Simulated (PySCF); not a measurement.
**CH9N2 (charge +1): geometry relaxation**

- system: CH9N2, charge +1, SMILES C[NH3+].N
- method: PBE0-D3(BJ)/def2-SVPD geometry optimisation, gas phase (PySCF 2.14.0)

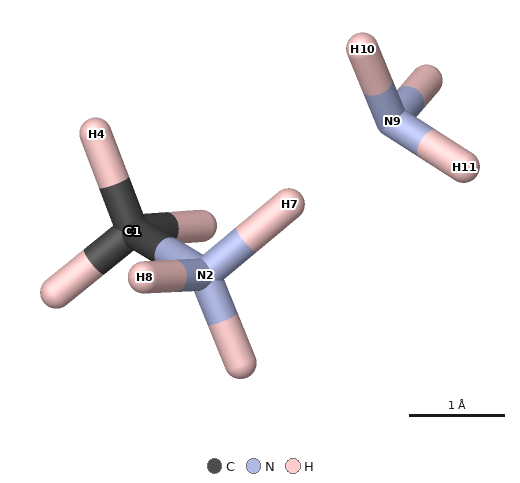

Fig. 1: The starting structure (stick view, seen at an oblique angle; atoms are numbered from 1 in the order of the input). Bond lengths as drawn: C–H 1.06 to 1.11 Å, C–N 1.50 Å and H–N 1.01 to 1.18 Å.

## Summary

| quantity | value |
| --- | --- |
| outcome | converged |
| total energy | −152.534113 hartree |
| point group | C1 |
| hardware | 1 CPU thread, shared host |
| wall time | 36 s |
| peak memory | 0.55 GiB |

## Input file
```
{"job": {"xc": "PBE0", "basis": "def2-SVPD", "d3": "d3bj", "grid": 2, "kind": "geom", "shake": 0.01}, "charge": 1, "multiplicity": 1, "parts": [{"atoms": "0-7", "charge": 1, "multiplicity": 1}, {"atoms": "8-11", "charge": 0, "multiplicity": 1}]}
C      0.760495     0.075712     0.044516
N     -0.698461    -0.172148    -0.190301
H      0.825735     0.912744     0.744105
H      1.243563     0.390550    -0.900153
H      1.248264    -0.781852     0.422651
H     -1.146153    -0.437504     0.684668
H     -1.220280     0.794145    -0.613147
H     -0.789948    -0.927734    -0.859819
N     -1.857924     1.972182    -1.101654
H     -1.804000     1.999978    -2.124850
H     -2.847462     1.987108    -0.854939
H     -1.415005     2.810754    -0.750873
```

The first line tells a small driver script what to run in PySCF; the rest is the geometry in Å.

Launched with:
```bash
OMP_NUM_THREADS=1 python <driver script> task.json out
```

## What the program printed
```
step   0  E = -152.53028194  max force = 0.030664
step   1  E = -152.53388338  max force = 0.006249
step   2  E = -152.53377222  max force = 0.006683
step   3  E = -152.53410543  max force = 0.000941
step   4  E = -152.53410949  max force = 0.000454
step   5  E = -152.53411262  max force = 0.000110
optimisation converged
```

## Trajectory as extended XYZ (Å, eV, eV/Å), 6 frames, from step=0 to step=5
```
12
Properties=species:S:1:pos:R:3:forces:R:3 step=0 energy=-4150.56038
C     0.7605    0.0757    0.0445   -1.0035   1.5768  -0.8660
N    -0.6985   -0.1721   -0.1903    1.0901   0.2483  -0.0043
H     0.8257    0.9127    0.7441    0.1964  -0.0191   0.1775
H     1.2436    0.3906   -0.9002   -0.2666  -0.1817   0.2226
H     1.2483   -0.7819    0.4227    0.5857  -1.1869   0.5872
H    -1.1462   -0.4375    0.6847   -0.1486  -0.1923  -0.0024
H    -1.2203    0.7942   -0.6131    0.0210  -0.3131   0.1675
H    -0.7900   -0.9277   -0.8598   -0.3304  -0.3251  -0.0862
N    -1.8579    1.9722   -1.1017   -0.1433  -0.2407  -0.5581
H    -1.8040    2.0000   -2.1248   -0.0436   0.0947   0.2239
H    -2.8475    1.9871   -0.8549    0.0449   0.1534   0.0273
H    -1.4150    2.8108   -0.7509   -0.0022   0.3857   0.1111
12
Properties=species:S:1:pos:R:3:forces:R:3 step=1 energy=-4150.65838
C     0.7523    0.0702    0.0656    0.1296  -0.1308   0.1063
N    -0.6763   -0.2117   -0.1787   -0.0579  -0.3213   0.1339
H     0.8423    0.8897    0.7859   -0.0574   0.0225   0.0128
H     1.2247    0.3636   -0.8750    0.0183   0.0128  -0.0849
H     1.2522   -0.8192    0.4666   -0.0066   0.0337  -0.0320
H    -1.1536   -0.5056    0.6792    0.0636   0.0648  -0.0505
H    -1.1912    0.6889   -0.5736   -0.0731   0.0656  -0.0306
H    -0.8046   -0.9768   -0.8481    0.0693   0.0822   0.0244
N    -1.8550    1.9911   -1.1263   -0.0740   0.2132   0.0162
H    -1.8005    2.0574   -2.1411   -0.0086   0.0049  -0.0712
H    -2.8461    2.0490   -0.8918   -0.0158  -0.0210  -0.0163
H    -1.4370    2.8498   -0.7664    0.0125  -0.0265  -0.0081
12
Properties=species:S:1:pos:R:3:forces:R:3 step=2 energy=-4150.65536
C     0.7706    0.0437    0.0778    0.1013   0.0527   0.0225
N    -0.6564   -0.2611   -0.1551   -0.3075   0.3436  -0.1735
H     0.8417    0.8693    0.7944    0.0019  -0.0078  -0.0089
H     1.2288    0.3437   -0.8710   -0.0140  -0.0065   0.0122
H     1.2887   -0.8341    0.4769   -0.0125  -0.0154  -0.0061
H    -1.1237   -0.5536    0.7058   -0.0018   0.0090   0.0212
H    -1.1894    0.6349   -0.5512    0.1626  -0.1742   0.0731
H    -0.7731   -1.0246   -0.8249   -0.0008   0.0020  -0.0229
N    -1.8755    2.0328   -1.1446    0.0965  -0.2494   0.1149
H    -1.8174    2.0918   -2.1608   -0.0181   0.0248   0.0215
H    -2.8662    2.0789   -0.9069    0.0174   0.0347  -0.0312
H    -1.4502    2.8843   -0.7787   -0.0251  -0.0135  -0.0227
12
Properties=species:S:1:pos:R:3:forces:R:3 step=3 energy=-4150.66442
C     0.7659    0.0539    0.0737    0.0466   0.0171   0.0132
N    -0.6654   -0.2335   -0.1657   -0.0484   0.0307  -0.0206
H     0.8437    0.8766    0.7926    0.0056  -0.0021  -0.0033
H     1.2298    0.3506   -0.8731   -0.0040  -0.0018   0.0079
H     1.2726   -0.8312    0.4718   -0.0101  -0.0059  -0.0062
H    -1.1373   -0.5235    0.6938    0.0022   0.0086   0.0026
H    -1.1839    0.6652   -0.5608   -0.0028  -0.0356   0.0042
H    -0.7863   -0.9951   -0.8373   -0.0011   0.0073  -0.0058
N    -1.8684    2.0099   -1.1353    0.0264  -0.0245   0.0148
H    -1.8119    2.0758   -2.1513   -0.0029   0.0030  -0.0028
H    -2.8598    2.0659   -0.9031   -0.0075  -0.0004  -0.0016
H    -1.4452    2.8638   -0.7724   -0.0040   0.0037  -0.0024
12
Properties=species:S:1:pos:R:3:forces:R:3 step=4 energy=-4150.66453
C     0.7649    0.0562    0.0731    0.0045   0.0018   0.0012
N    -0.6679   -0.2301   -0.1669   -0.0054  -0.0147   0.0070
H     0.8455    0.8780    0.7925   -0.0050  -0.0014  -0.0003
H     1.2294    0.3522   -0.8733   -0.0028   0.0008  -0.0019
H     1.2686   -0.8312    0.4698   -0.0035  -0.0026  -0.0030
H    -1.1390   -0.5197    0.6932    0.0016   0.0005   0.0020
H    -1.1895    0.6655   -0.5625    0.0233   0.0131   0.0009
H    -0.7885   -0.9919   -0.8383    0.0022  -0.0014   0.0006
N    -1.8654    2.0077   -1.1340   -0.0175   0.0025  -0.0062
H    -1.8099    2.0744   -2.1501    0.0006   0.0003  -0.0003
H    -2.8573    2.0620   -0.9025    0.0001   0.0022  -0.0026
H    -1.4450    2.8633   -0.7719    0.0019  -0.0011   0.0028
12
Properties=species:S:1:pos:R:3:forces:R:3 step=5 energy=-4150.66462
C     0.7668    0.0548    0.0739    0.0013  -0.0041   0.0010
N    -0.6665   -0.2294   -0.1661    0.0050   0.0025   0.0035
H     0.8478    0.8762    0.7937   -0.0006  -0.0022   0.0011
H     1.2310    0.3509   -0.8726    0.0006   0.0006  -0.0006
H     1.2689   -0.8337    0.4697    0.0016  -0.0010  -0.0012
H    -1.1382   -0.5181    0.6939   -0.0001   0.0018   0.0002
H    -1.1847    0.6680   -0.5616   -0.0052  -0.0035  -0.0016
H    -0.7882   -0.9906   -0.8379   -0.0001   0.0006   0.0007
N    -1.8674    2.0077   -1.1347   -0.0005   0.0056  -0.0022
H    -1.8109    2.0749   -2.1508    0.0003   0.0002   0.0003
H    -2.8594    2.0627   -0.9040    0.0006  -0.0017  -0.0004
H    -1.4464    2.8626   -0.7716   -0.0027   0.0012  -0.0007
```

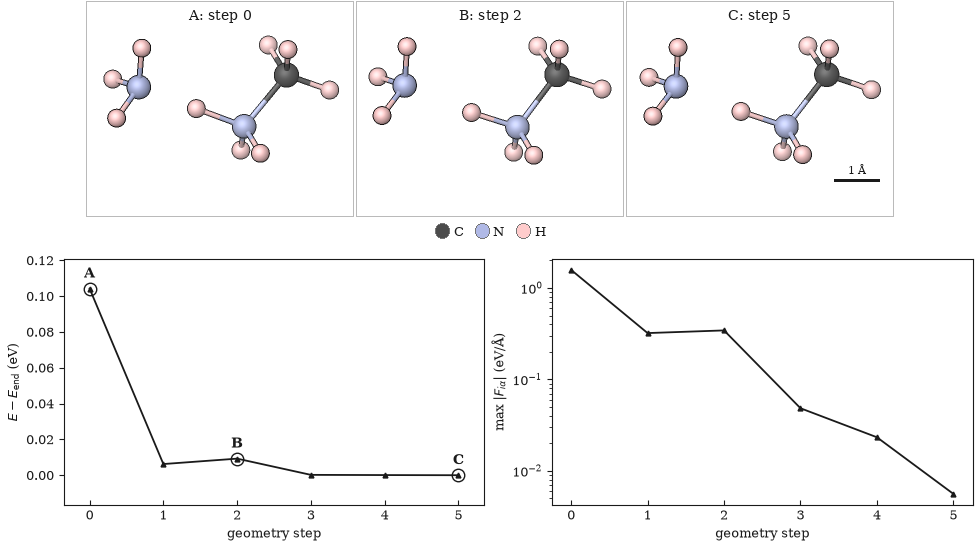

Fig. 2: Frames of the relaxation (ball-and-stick view, seen at a tilt) above the curves, on which the letters mark them (steps are counted from 0).

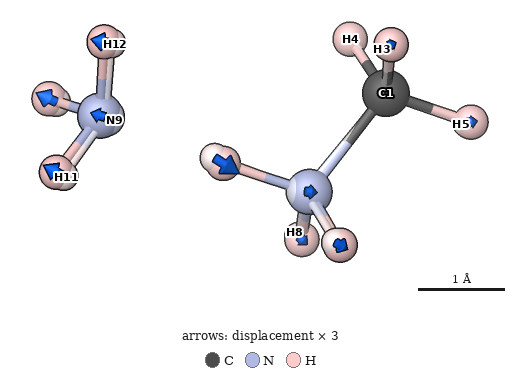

Fig. 3: Start (faint) and end (solid) with the displacements as blue arrows, magnified 3 times (ball-and-stick view, seen at a tilt). The two geometries are laid on each other by the best rigid fit. H7 moves most after the best rigid fit: 0.12 Å. By element the largest moves are H 0.12 Å, N 0.06 Å, C 0.01 Å. Among the contacts that change: N2–H7 1.177 → 1.109 Å, C1–H5 1.057 → 1.095 Å, C1–N2 1.498 → 1.481 Å, C1–H4 1.107 → 1.095 Å. Among the angles that change: H11–N9–H12 109.2° → 106.0°, C1–N2–H8 108.3° → 111.4°, H6–N2–H8 109.5° → 106.7°. The energy falls by 0.104 eV in 5 geometry steps. The largest force component goes from 1.6 to 0.0056 eV/Å. (Atoms are counted from 1 in the order of the input.)

Hardware used: one thread of Arm Neoverse V1. The machine was shared with other jobs.
